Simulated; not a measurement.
# zigzag graphene nanoribbon (N = 5, H/H2 edges): bands by functional and under strain, part 2 of 4

Aim: is the zigzag graphene nanoribbon (N = 5, H/H2 edges) a metal or a semiconductor?

DFT PBE, plane waves, PAW; relaxation of a wire's period (the session's first sound run).

So far: Set-up; The relaxed wire.

## 2. The relaxed wire (continued)

Site moment by atom:

```tsv
atom	site moment (μB)
H1	-0.003
C2	0.064
C3	-0.024
C4	0.056
C5	-0.034
C6	0.133
C7	-0.030
C8	0.058
C9	-0.027
C10	0.082
C11	-0.010
H12	0.025
H13	0.025
```

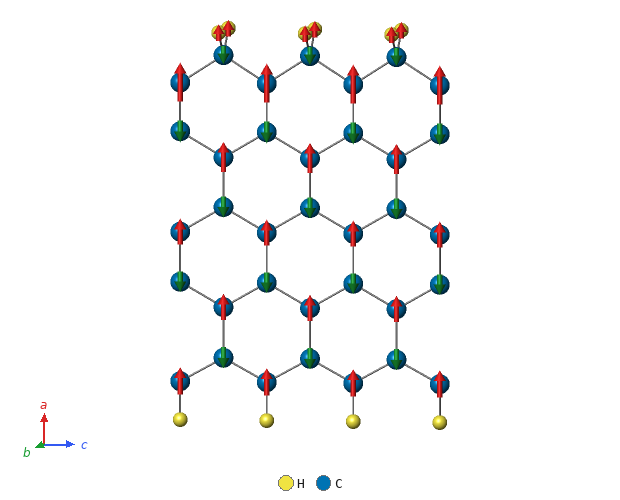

Site moment as arrows, the longest 0.133 μB. Up and down stand for the sign. Arrows give size and sign along the axis of quantisation, drawn up and down the page. Each arrow also spans its atom, so small moments look longer than they are. The two directions have two colours. 1×1×3 cells are drawn. Some periodic images of atoms are drawn too.

The cell's length comes to 2.484 Å with an absolute moment of 1.47 μB a cell.

## 3. The wire at its relaxed period

This step: DFT PBE, plane waves, PAW; bands of a perfect wire.

At the relaxed period the bands are computed along the axis; those that cross an energy going forward count the channels that a perfect wire would open there.

input.yaml reads:

```yaml
crystal:
  lattice:
    - [17.96, 0.0, 0.0]
    - [0.0, 8.76, 0.0]
    - [0.0, 0.0, 2.4841459918]
  atoms:
    - { symbol: H, position: [0.193169007, 0.5, 0.0] }
    - { symbol: C, position: [0.253993562, 0.5, 0.0], spin: 0.17 }
    - { symbol: C, position: [0.411354452, 0.5, 0.0], spin: -0.06 }
    - { symbol: C, position: [0.490612964, 0.5, 0.0], spin: 0.14 }
    - { symbol: C, position: [0.649570081, 0.5, 0.0], spin: -0.09 }
    - { symbol: C, position: [0.726644822, 0.5, 0.0], spin: 0.34 }
    - { symbol: C, position: [0.291806666, 0.5, 0.5], spin: -0.08 }
    - { symbol: C, position: [0.371972486, 0.5, 0.5], spin: 0.15 }
    - { symbol: C, position: [0.530410973, 0.5, 0.5], spin: -0.07 }
    - { symbol: C, position: [0.609019385, 0.5, 0.5], spin: 0.21 }
    - { symbol: C, position: [0.770905454, 0.5, 0.5] }
    - { symbol: H, position: [0.809902591, 0.59912909, 0.5], spin: 0.06 }
    - { symbol: H, position: [0.809902591, 0.40087091, 0.5], spin: 0.06 }
magnetization:
  spin_polarized: true
kpoints:
  mp_grid: { grid: [1, 1, 33] }
  band_path: { path: ["Γ", Z], npoints: 50 }
scf:
  occupations: { method: fermi_dirac, width: 0.05 }
hamiltonian:
  xc: pbe
output:
  dos: { e_range: [-5, 4] }
  write_potential: true
  write_density: true
  volumetric_format: npy
  elf: true
```

Run with:

```sh
$ dft run input.yaml --threads 4 --pin off --max-ram 16384MiB --backend cpu --events-out ev --progress --plain --runs-dir out
```

Numbers of over 12 decimals in the logs are rounded to 6 here.

The program printed:

```text
[...]
Crystal: 13 atoms, lattice volume = 390.830 Å³
Basis set: ecut = 420 eV, 7609 PW (Γ)
Bands: 36, of which v1, the nominal top of the filled ones, is band 22 counted from 1 (21 counted from 0)
Symmetry: 4 space group operations
[...]
k-points: 17 of 33
[...]
Starting moments: Σ|m| = 1.43 μB on 11 of 13 sites
[...]
SCF iter   1: F=—  HF=-2563.497588 eV  |F-HF|=—  |Δ(HF+E_count)|=         —  Δρ=3.52e-2 (↑3.29e-2 ↓3.52e-2)  dr2=2.01e1  dr2_m=2.59e-2  M=0.324 μB ∫|m|=0.568 μB  β_m=0.30  ethr=3.10e-3  ⟨swp⟩=7.6  Hψ=6694  notcnv=0  defer=78
[...]
SCF iter   2: F=—  HF=-2559.094809 eV  |F-HF|=—  |Δ(HF+E_count)|=    4.40e0  Δρ=2.25e-2 (↑2.16e-2 ↓2.25e-2)  dr2=8.15e0  dr2_m=2.01e-2  M=0.618 μB ∫|m|=0.818 μB  β_m=0.30  ethr=3.10e-3  ⟨swp⟩=2.9  Hψ=2467  notcnv=0  defer=290
spin-set hold released at iteration 2 (site moments show no strong build): the magnetisation degrees of freedom join the quasi-Newton model from the next iteration; the mixer history was kept
SCF iter   3: F=—  HF=-2556.166170 eV  |F-HF|=—  |Δ(HF+E_count)|=    2.93e0  Δρ=8.13e-3 (↑8.13e-3 ↓6.77e-3)  dr2=9.97e-1  dr2_m=1.78e-2  M=0.731 μB ∫|m|=0.931 μB  β_m=0.30  ethr=3.10e-3  ⟨swp⟩=4.0  Hψ=3205  notcnv=0  defer=314
[...]
SCF iter  17: F=-2556.275793 eV  HF=-2556.275793 eV  |F-HF|=2.84e-10  |Δ(HF+E_count)|=   3.78e-9  Δρ=2.97e-7 (↑2.97e-7 ↓2.63e-7)  dr2=6.83e-10  dr2_m=1.59e-10  M=0.995 μB ∫|m|=1.468 μB  ethr=1.48e-12  ⟨swp⟩=4.5  Hψ=3950  notcnv=0
SCF 1 converged in 17 iterations: F = -2556.275793 eV  dr2 = 6.83e-10
[...]
WARN: The output density's exchange-correlation potential varies sharply where the density is thin. Do not read a vacuum level from v_tot or v_xc, or from such a field of the output density. On a cell that repeats whose density bears no net charge and no dipole along the vacuum's axis use v_es (v_loc + v_h of the components); under efield.dipole_correction with no amplitude use v_es + v_field, which holds any externa [...]
NSCF: frozen V_eff on 51 k-points
SCF converged after 17 iterations
Magnetization: 0.9953 μB (21.9977 up, 21.0023 down)
Absolute magnetization: 1.4678 μB (∫|ρ↑−ρ↓|, with the PAW one-centre terms)
[...]
Per-site moments (μB) at R_I (Å): [(-0.0025049, 0.450619), (0.064249, 0.450619), (-0.024181, 0.587187), (0.056010, 0.587187), (-0.033500, 0.571008), (0.132976, 0.571008), (-0.029784, 0.583939), (0.058137, 0.589604), (-0.027254, 0.582370), (0.081992, 0.582370), (-0.00963833, 0.460194), (0.024767, 0.460194), (0.024767, 0.460194)]
Free energy (F): -2556.275793 eV
[...]
Internal energy: -2556.274315 eV  (E = F + TS)
E sigma→0 (E₀):  -2556.275054 eV
Entropy (-TS):   -0.001478 eV (-0.114 meV/atom)
Fermi energy:    -1.097320 eV
[...]
--- Band table (eV; the first three rows and the last of 34) ---
  k-point 0 ↑: bands = [... 18 lower, -4.6226, -4.5365, -4.2644, -1.5472, 1.1093, 1.6867, 1.8582, 2.0644, ... 10 higher]
  k-point 1 ↑: bands = [... 18 lower, -4.6431, -4.5189, -4.3323, -1.5404, 1.1285, 1.6860, 1.8786, 2.0856, ... 10 higher]
  k-point 2 ↑: bands = [... 18 lower, -4.7139, -4.5233, -4.4666, -1.5208, 1.1861, 1.6820, 1.9397, 2.1491, ... 10 higher]
  k-point 16 ↓: bands = [... 18 lower, -3.6124, -3.4426, -3.3716, -0.8626, 0.9283, 1.0966, 1.3988, 1.8206, ... 10 higher]
```

It took 58 s on 4 threads of Arm Neoverse V1, shared host; peak memory 1.1 GiB.

Numbers from this step:

| Property | Result |
| --- | --- |
| band gap | 0.471 eV |

Electronic bands along the path, in eV, zero at the Fermi level:

```tsv
point	up 21	up 22	up 23	up 24	down 21	down 22	down 23	down 24
Γ	-3.17	-0.45	2.21	2.78	-3.12	0.29	2.36	2.99
Z	-2.49	-0.63	1.87	1.89	-2.32	0.23	2.06	2.15
```

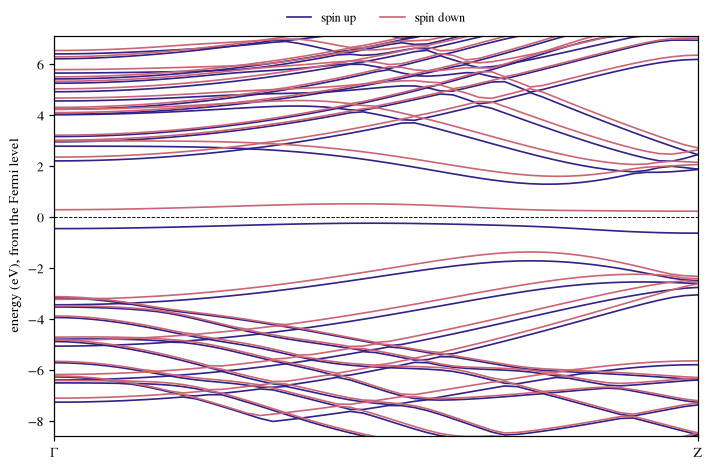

Electronic bands along the path; the two colours are the two spins.

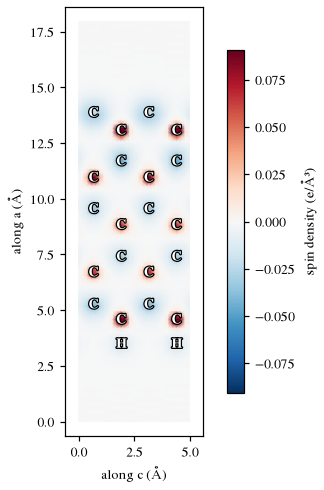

Spin density in the ca plane at fractional y = 0.500, with atoms of H and C within 0.2 Å of it. The map starts off the cell's origin, so that atoms lie inside it.

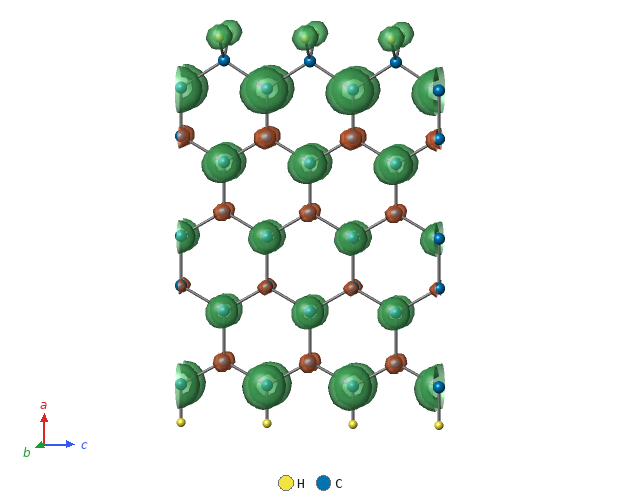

Surfaces of spin density = ±0.044 e/Å³, which hold about 50 % of the integral of its size. The two colours are the two signs. 1×1×3 cells are drawn.

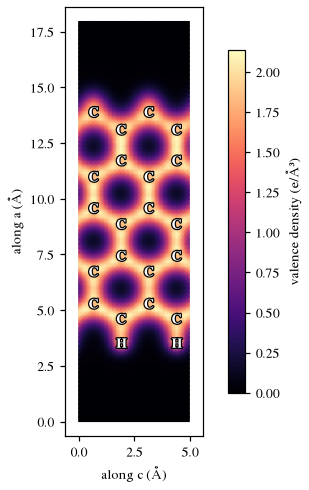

Valence density in the ca plane at fractional y = 0.500, with atoms of H and C within 0.2 Å of it. It is the smooth field of the valence electrons, not physical close to the nuclei. The map starts off the cell's origin, so that atoms lie inside it.

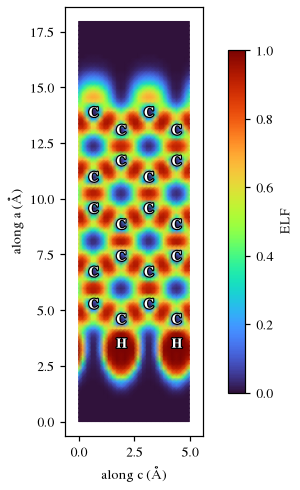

ELF in the ca plane at fractional y = 0.500, with atoms of H and C within 0.2 Å of it. It is the smooth field of the valence electrons, not physical close to the nuclei. The map starts off the cell's origin, so that atoms lie inside it.

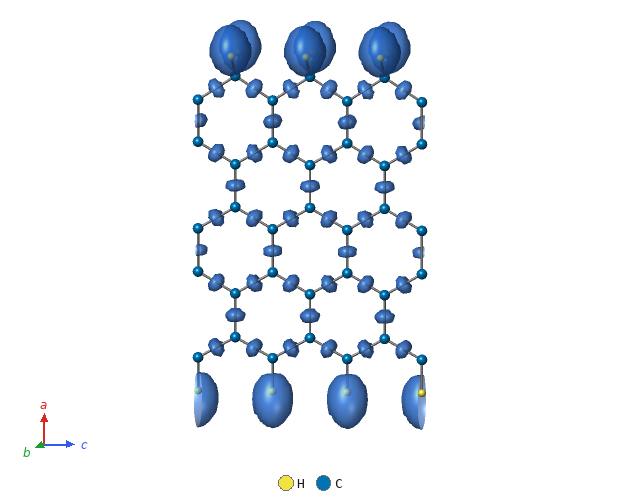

Surface of ELF = 0.85. 1×1×3 cells are drawn.

The gap is 0.471 eV, with an absolute moment of 1.47 μB a cell.

## 4. Another level of theory, k-mesh 1×1×25

This step: DFT LDA, plane waves, PAW; bands of a perfect wire at the PBE geometry.

The atoms stay at the PBE geometry and the functional changes. At fixed atoms LDA and the gradient-corrected functionals usually give like bands; this run checks that. Against the first PBE run of this kind, the mesh along the wire has 25 points against 33.

Changes to input.yaml since step 3:

```diff
@@ -22,3 +22,3 @@
 kpoints:
-  mp_grid: { grid: [1, 1, 33] }
+  mp_grid: { grid: [1, 1, 25] }
   band_path: { path: ["Γ", Z], npoints: 50 }
@@ -27,8 +27,2 @@
 hamiltonian:
-  xc: pbe
-output:
-  dos: { e_range: [-5, 4] }
-  write_potential: true
-  write_density: true
-  volumetric_format: npy
-  elf: true
+  xc: lda
```

The program printed:

```text
[...]
Crystal: 13 atoms, lattice volume = 390.830 Å³
Basis set: ecut = 420 eV, 7609 PW (Γ)
Bands: 36, of which v1, the nominal top of the filled ones, is band 22 counted from 1 (21 counted from 0)
Symmetry: 4 space group operations
[...]
k-points: 13 of 25
[...]
Starting moments: Σ|m| = 1.43 μB on 11 of 13 sites
[...]
SCF iter   1: F=—  HF=-2483.128203 eV  |F-HF|=—  |Δ(HF+E_count)|=         —  Δρ=3.58e-2 (↑3.34e-2 ↓3.58e-2)  dr2=2.09e1  dr2_m=2.91e-2  M=0.260 μB ∫|m|=0.467 μB  β_m=0.30  ethr=3.10e-3  ⟨swp⟩=7.7  Hψ=5133  notcnv=0  defer=75
[...]
SCF iter  18: F=-2475.263055 eV  HF=-2475.263055 eV  |F-HF|=1.02e-10  |Δ(HF+E_count)|=   4.42e-9  Δρ=1.57e-7 (↑1.21e-7 ↓1.57e-7)  dr2=2.11e-10  dr2_m=4.39e-11  M=0.947 μB ∫|m|=1.209 μB  ethr=1.02e-12  ⟨swp⟩=2.8  Hψ=2986  notcnv=0
SCF 1 converged in 18 iterations: F = -2475.263055 eV  dr2 = 2.11e-10
[...]
SCF converged after 18 iterations
Magnetization: 0.9470 μB (21.9735 up, 21.0265 down)
Absolute magnetization: 1.2090 μB (∫|ρ↑−ρ↓|, with the PAW one-centre terms)
[...]
Per-site moments (μB) at R_I (Å): [(-0.00143518, 0.450619), (0.056215, 0.450619), (-0.014460, 0.587187), (0.047567, 0.587187), (-0.020255, 0.571008), (0.115224, 0.571008), (-0.018115, 0.583939), (0.049548, 0.589604), (-0.016310, 0.582370), (0.070220, 0.582370), (-0.00633924, 0.460194), (0.022283, 0.460194), (0.022283, 0.460194)]
Free energy (F): -2475.263055 eV
[...]
Internal energy: -2475.252517 eV  (E = F + TS)
E sigma→0 (E₀):  -2475.257786 eV
Entropy (-TS):   -0.010538 eV (-0.811 meV/atom)
Fermi energy:    -1.340456 eV
[...]
--- Band table (eV; the first three rows and the last of 26) ---
  k-point 0 ↑: bands = [... 18 lower, -4.8276, -4.7421, -4.5277, -1.6737, 1.0327, 1.4516, 1.8317, 2.0164, ... 10 higher]
  k-point 1 ↑: bands = [... 18 lower, -4.8651, -4.7113, -4.6420, -1.6614, 1.0658, 1.4504, 1.8667, 2.0528, ... 10 higher]
  k-point 2 ↑: bands = [... 18 lower, -5.0220, -4.9242, -4.6197, -1.6265, 1.1646, 1.4415, 1.9715, 2.1614, ... 10 higher]
  k-point 12 ↓: bands = [... 18 lower, -3.9372, -3.6946, -3.5722, -1.2222, 0.5891, 0.7798, 1.0306, 1.5867, ... 10 higher]
```

Wall time 47 s (4 threads); peak memory 1.1 GiB.

This step gave:

```
energy at zero smearing : -2475.2578 eV
total moment            : 0.9470 μB
absolute moment         : 1.209 μB
band gap                : 0.228 eV
```

Electronic bands along the path, in eV, zero at the Fermi level:

```tsv
point	up 21	up 22	up 23	up 24	down 21	down 22	down 23	down 24
Γ	-3.19	-0.33	2.37	2.79	-3.11	0.13	2.44	2.95
Z	-2.44	-0.42	1.81	1.87	-2.31	0.12	2.01	2.03
```

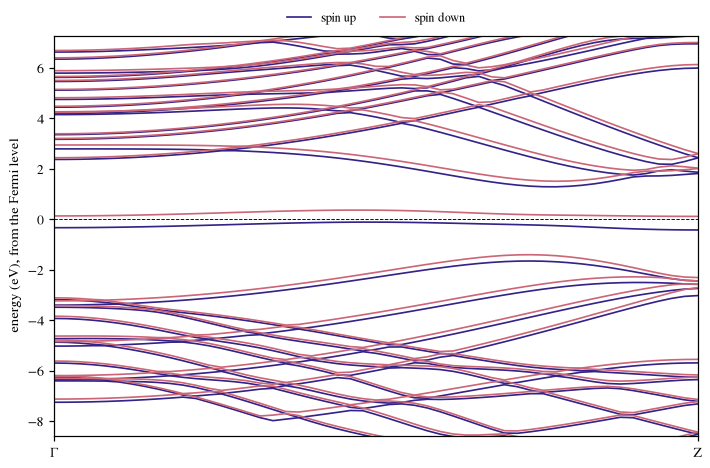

Electronic bands along the path; the two colours are the two spins.

Site moment by atom:

```tsv
atom	site moment (μB)
H1	-0.001
C2	0.056
C3	-0.014
C4	0.048
C5	-0.020
C6	0.115
C7	-0.018
C8	0.050
C9	-0.016
C10	0.070
C11	-0.006
H12	0.022
H13	0.022
```

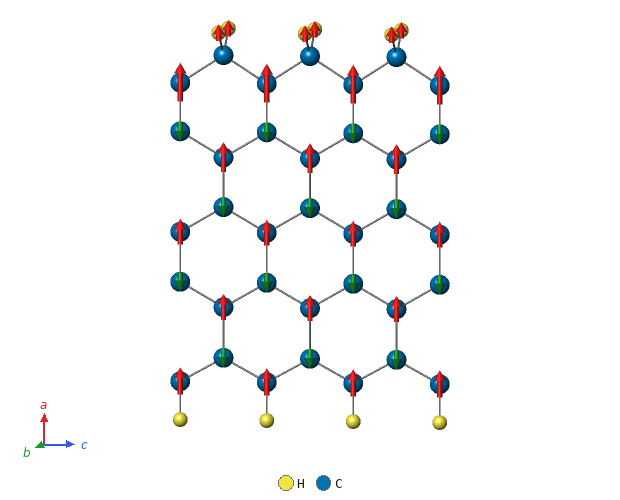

Site moment as arrows, the longest 0.115 μB. Up and down stand for the sign. Arrows give size and sign along the axis of quantisation, drawn up and down the page. Each arrow also spans its atom, so small moments look longer than they are. The two directions have two colours. 1×1×3 cells are drawn. Some periodic images of atoms are drawn too.

The gap is 0.228 eV, against 0.471 eV under PBE at the relaxed period, with an absolute moment of 1.21 μB a cell.

## 5. Levels at the same atoms, k-mesh 1×1×25

This step: DFT PBEsol, plane waves, PAW; bands of a perfect wire at the PBE geometry.

The atoms stay at the PBE geometry and the functional changes. At fixed atoms LDA and the gradient-corrected functionals usually give like bands; this run checks that. Against the first PBE run of this kind, the mesh along the wire has 25 points against 33.

Changes to input.yaml since step 4:

```diff
@@ -27,2 +27,2 @@
 hamiltonian:
-  xc: lda
+  xc: pbesol
```

The program printed:

```text
[...]
Crystal: 13 atoms, lattice volume = 390.830 Å³
Basis set: ecut = 420 eV, 7609 PW (Γ)
Bands: 36, of which v1, the nominal top of the filled ones, is band 22 counted from 1 (21 counted from 0)
Symmetry: 4 space group operations
[...]
k-points: 13 of 25
[...]
Starting moments: Σ|m| = 1.43 μB on 11 of 13 sites
[...]
k-point 0 ↑: bands = [... 18 lower, -4.6170, -4.5732, -4.2810, -1.5405, 1.1640, 1.6554, 1.9197, 2.1592, ... 10 higher]
  k-point 1 ↑: bands = [... 18 lower, -4.6545, -4.5425, -4.3981, -1.5286, 1.1975, 1.6539, 1.9554, 2.1960, ... 10 higher]
  k-point 2 ↑: bands = [... 18 lower, -4.8049, -4.6955, -4.4511, -1.4949, 1.2978, 1.6441, 2.0620, 2.3062, ... 10 higher]
  k-point 12 ↓: bands = [... 18 lower, -3.7019, -3.4612, -3.3794, -0.9480, 0.8437, 1.0345, 1.2963, 1.8402, ... 10 higher]
[key lines of the parts left out:]
SCF converged after 17 iterations
Magnetization: 0.9888 μB (21.9944 up, 21.0056 down)
Free energy (F): -2512.935947 eV
Fermi energy:    -1.134571 eV
```

The job ended after 44 s (4 threads; peak memory 1.1 GiB; 2.9 min of CPU time).

The gap is 0.377 eV, against 0.471 eV under PBE at the relaxed period, with an absolute moment of 1.39 μB a cell.

## 6. Another level of theory, cutoff 500 eV, k-mesh 1×1×25

This step: DFT r2SCAN, plane waves, PAW; bands of a perfect wire at the PBE geometry.

The atoms stay at the PBE geometry and the functional changes. r2SCAN also reads the kinetic-energy density; it often gives larger moments and wider gaps than PBE, at a higher cost. Against the first PBE run of this kind, the cutoff is 500 eV against 420 and the mesh along the wire has 25 points against 33.

Changes to input.yaml since step 5:

```diff
@@ -27,2 +27,2 @@
 hamiltonian:
-  xc: pbesol
+  xc: r2scan
```

The program printed:

```text
[...]
Crystal: 13 atoms, lattice volume = 390.830 Å³
Basis set: ecut = 500 eV, 9999 PW (Γ), exchange–correlation on 540×256×80 points (64 copies of the dense FFT grid, shifted against one another)
Bands: 36, of which v1, the nominal top of the filled ones, is band 22 counted from 1 (21 counted from 0)
Symmetry: 4 space group operations
[...]
k-points: 13 of 25
[...]
k-point 0 ↑: bands = [... 18 lower, -4.8739, -4.7821, -4.4709, -1.8498, 1.6256, 1.9443, 2.3427, 2.4992, ... 10 higher]
  k-point 1 ↑: bands = [... 18 lower, -4.9120, -4.7502, -4.5958, -1.8388, 1.6600, 1.9403, 2.3795, 2.5366, ... 10 higher]
  k-point 2 ↑: bands = [... 18 lower, -5.0622, -4.9205, -4.6552, -1.8080, 1.7629, 1.9231, 2.4896, 2.6487, ... 10 higher]
  k-point 12 ↓: bands = [... 18 lower, -3.7677, -3.5149, -3.4908, -0.4561, 1.1315, 1.3425, 1.7004, 2.2182, ... 10 higher]
[key lines of the parts left out:]
SCF converged after 14 iterations
Magnetization: 1.0000 μB (22.0000 up, 21.0000 down)
Free energy (F): -2563.617505 eV
Fermi energy:    -1.062293 eV
```

Elapsed: 87 s, on 4 threads; peak memory 1.8 GiB; 5.8 min of CPU time.

The gap is 1.19 eV, against 0.471 eV under PBE at the relaxed period, with an absolute moment of 2.11 μB a cell.

(Part 2 of 4 ends here.)

[Logs are printed without paths, hosts, clocks, repeated set-up lines and the standing remarks that a program may print on its own settings, such as how far it seeks lower states.]

[Hosts, paths, dates, database ids (printed as entryN), source tags and the programs' standing remarks are cut or masked in the printed files.]
